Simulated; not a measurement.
**C₂Ge₂ (charge +1, doublet): density, localisation and related maps**

```yaml
atoms:
  - { symbol: Ge, position_ang: [1.5605, 1.4213, 1.3699] }
  - { symbol: Ge, position_ang: [-1.5560, -1.4181, -1.3782] }
  - { symbol: C, position_ang: [-0.3914, -0.3579, -0.3408] }
  - { symbol: C, position_ang: [0.3869, 0.3548, 0.3492] }
```

Geometry: r2SCAN-D4/def2-SVP; not at a stationary point (largest force 1.1 eV/Å).

These are results of an electronic-structure code, UKS PBE0-D4/def2-TZVP, not measurements.

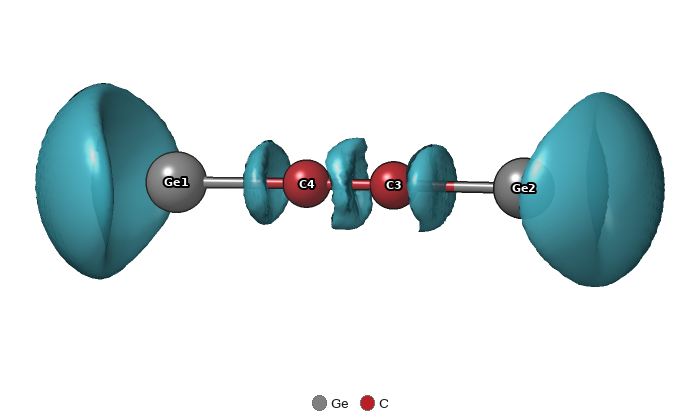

Figure 1. Isosurface of the electron localisation function at 0.85 (cyan), seen from one side. Only the valence region is drawn (cores and ρ < 0.01 e/Å³ removed).

Where are the electrons localised?

Answer. At this value the surface marks out one region between bonded C–C atoms (shared pairs), two lobes of the valence shell of C pointing towards Ge (polar bonds) and two lobes on Ge, pointing away from the bonds (non-bonding electrons). Along the contacts the grid gives the following. C–C (1.26 Å): the ELF peaks at about 0.90 between the atoms: a multiple bond. C–Ge (1.89 Å): the ELF peaks at about 0.90 in the valence shell of C, 0.7 Å from its nucleus, and is about 0.55 at the midpoint.

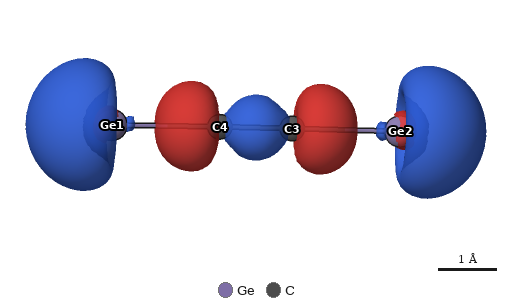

Figure 2. The HOMO (β) at ±0.15 Å⁻³ᐟ² (red and blue are the two phases), seen from one side.

Where does this orbital lie, and at what energy?

Answer. By Hirshfeld shares it lies mainly on Ge1 (about 35 %), Ge2 (about 35 %), C3 (about 15 %) and C4 (about 15 %); it is of σ type; it is gerade (even under inversion). Its energy is −13.36 eV.

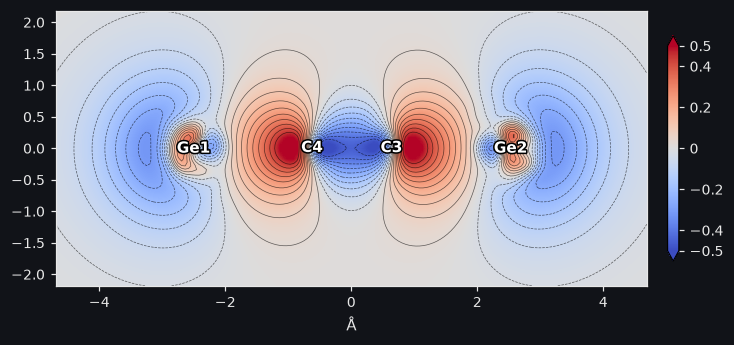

Figure 3. The HOMO−1 (α) on a plane that holds the molecular axis (values in Å⁻³ᐟ²; the overall sign is arbitrary).

Describe this orbital and give its energy.

Answer. It lies mainly on Ge1 (about 35 %), Ge2 (about 35 %), C3 (about 15 %) and C4 (about 15 %); it is of σ type; it is gerade (even under inversion). Its energy is −13.56 eV.

Run time: the PBE0-D4/def2-TZVP single point behind this (4 atoms in its input) took 59 s of wall time on 4 threads of Arm Neoverse V1. Command: `dft run in.yaml --threads 4 --pin off --events-out ev --progress --plain --max-ram 3916MiB`. The host was shared with other jobs. The program was a development build.
